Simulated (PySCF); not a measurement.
C5H3F3O: NMR shielding calculation

- system: C5H3F3O
- method: GIAO OLYP/cc-pVDZ NMR shielding, non-relativistic, IEF-PCM chloroform (PySCF 2.14.0)

The geometry comes from this level: GFN2-xTB. It belongs to a series of runs on one base structure; here: solvent chloroform; OLYP/cc-pVDZ; conv 1e-11; guess huckel. Figures and captions count atoms from 1; the log counts them from 0 in places.

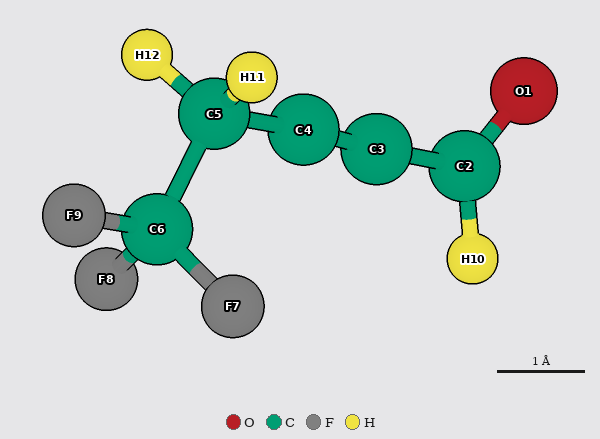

**Figure 1.** The structure (ball-and-stick view, seen at a tilt; atoms are numbered from 1 in the order of the input). Bond lengths as drawn: C–C 1.20 to 1.52 Å, C–F 1.34 Å, C–H 1.09 to 1.11 Å and C–O 1.20 Å.

Input
```
{"job": {"kind": "nmr", "xc": "OLYP", "basis": "cc-pVDZ", "solvent": "chloroform", "pop": false, "scf": {"conv": 1e-11, "guess": "huckel"}}, "charge": 0, "multiplicity": 1}
O      3.886590     0.018723     0.027119
C      2.879119    -0.606850     0.208563
C      1.551924    -0.096020     0.051423
C      0.458886     0.385996    -0.098166
C     -0.888222     0.886100    -0.254048
C     -1.908491    -0.201999     0.060773
F     -1.801958    -0.653473     1.315990
F     -1.788956    -1.262575    -0.746421
F     -3.162129     0.253307    -0.081711
H      2.885646    -1.668415     0.523346
H     -1.061229     1.724575     0.426443
H     -1.049981     1.219944    -1.282820
```

The first line tells a small driver script what to run in PySCF; the rest is the geometry in Å.

Machine: 1 CPU thread, shared host.

Launch command:
```bash
OMP_NUM_THREADS=1 python <driver script> task.json out
```

What the program printed
```
final grid: 118176 points
cycle   1  E = -545.1114767588  dE =  1.806e+01  |g| = 8.611e+00  |ddm| = 1.798e+01
cycle   2  E = -501.5082395555  dE =  4.360e+01  |g| = 1.181e+01  |ddm| = 3.179e+02
cycle   3  E = -554.0411777501  dE = -5.253e+01  |g| = 4.406e+00  |ddm| = 3.158e+02
cycle   4  E = -514.0466121641  dE =  3.999e+01  |g| = 9.805e+00  |ddm| = 8.612e+01
cycle   5  E = -558.4325284142  dE = -4.439e+01  |g| = 5.273e+00  |ddm| = 8.432e+01
cycle   6  E = -563.1356055194  dE = -4.703e+00  |g| = 3.375e+00  |ddm| = 8.131e+00
cycle   7  E = -564.5163204053  dE = -1.381e+00  |g| = 2.795e+00  |ddm| = 4.450e+00
cycle   8  E = -566.2575144609  dE = -1.741e+00  |g| = 1.583e+00  |ddm| = 3.325e+00
cycle   9  E = -566.7275389142  dE = -4.700e-01  |g| = 7.614e-01  |ddm| = 2.175e+00
cycle  10  E = -566.7786653962  dE = -5.113e-02  |g| = 8.045e-01  |ddm| = 1.900e+00
cycle  11  E = -566.8809196870  dE = -1.023e-01  |g| = 2.897e-01  |ddm| = 1.230e+00
cycle  12  E = -566.8873113355  dE = -6.392e-03  |g| = 2.473e-01  |ddm| = 7.621e-01
cycle  13  E = -566.9019986884  dE = -1.469e-02  |g| = 3.708e-02  |ddm| = 3.571e-01
cycle  14  E = -566.9022327782  dE = -2.341e-04  |g| = 1.252e-02  |ddm| = 7.280e-02
cycle  15  E = -566.9022671141  dE = -3.434e-05  |g| = 1.895e-03  |ddm| = 2.136e-02
cycle  16  E = -566.9022677350  dE = -6.209e-07  |g| = 8.596e-04  |ddm| = 3.775e-03
cycle  17  E = -566.9022678560  dE = -1.211e-07  |g| = 1.398e-04  |ddm| = 1.461e-03
cycle  18  E = -566.9022678600  dE = -3.979e-09  |g| = 2.538e-05  |ddm| = 2.809e-04
cycle  19  E = -566.9022678602  dE = -1.683e-10  |g| = 6.986e-06  |ddm| = 6.390e-05
cycle  20  E = -566.9022678602  dE = -1.478e-11  |g| = 3.126e-06  |ddm| = 1.802e-05
cycle  21  E = -566.9022678602  dE =  3.411e-13  |g| = 1.533e-06  |ddm| = 7.469e-06
converged SCF energy = -566.9022678602

GIAO shielding tensors (ppm)
atom      isotropic    diamagn.    paramagn.     s11        s22        s33       span
  0 O     -289.216     395.037    -684.253   -891.447   -379.204    403.004   1294.451
  1 C       30.373     253.259    -222.886    -43.117     16.904    117.332    160.449
  2 C      113.384     266.529    -153.145     36.642     43.796    259.714    223.072
  3 C      106.553     259.307    -152.755     46.144     61.074    212.440    166.296
  4 C      165.247     259.258     -94.010    148.475    161.254    186.012     37.537
  5 C       64.694     250.308    -185.614     61.326     66.291     66.464      5.138
  6 F      263.782     475.921    -212.139    191.644    263.311    336.392    144.748
  7 F      263.780     476.017    -212.237    191.655    263.315    336.370    144.716
  8 F      259.550     468.470    -208.921    186.045    254.400    338.204    152.159
  9 H       22.169      29.016      -6.847     19.064     20.898     26.544      7.480
 10 H       28.384      30.146      -1.762     24.227     27.844     33.080      8.854
 11 H       28.383      30.221      -1.837     24.224     27.847     33.079      8.856
```

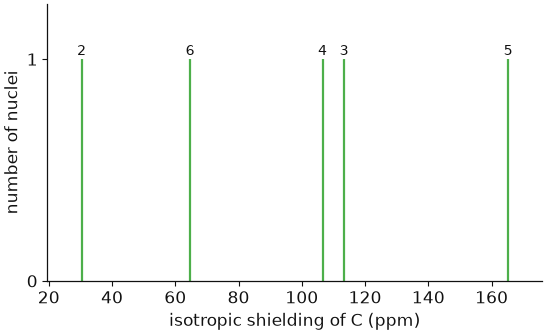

**Figure 2.** Isotropic shieldings of the carbon nuclei in this fixed geometry, labelled by atom number; shielding grows to the right, so chemical shift grows to the left. The least shielded is C2 (30.4 ppm), the most shielded C5 (165.2 ppm).

Key numbers

| quantity | value |
| --- | --- |
| outcome | converged |
| total energy | −566.902268 hartree |
| HOMO | −5.99 eV |
| LUMO | −2.54 eV |
| dipole moment | 2.54 D |
| isotropic shielding, O | −289.2 ppm |
| isotropic shielding, C | 30.4 to 165.2 ppm |
| isotropic shielding, F | 259.5 to 263.8 ppm |
| isotropic shielding, H | 22.2 to 28.4 ppm |
| wall time | 33 s |
| peak memory | 0.77 GiB |

Remarks

Settings chosen away from the usual ones: solvent chloroform; OLYP/cc-pVDZ; conv 1e-11; guess huckel.

Hardware used: one thread of Arm Neoverse N1. The machine was shared with other jobs.
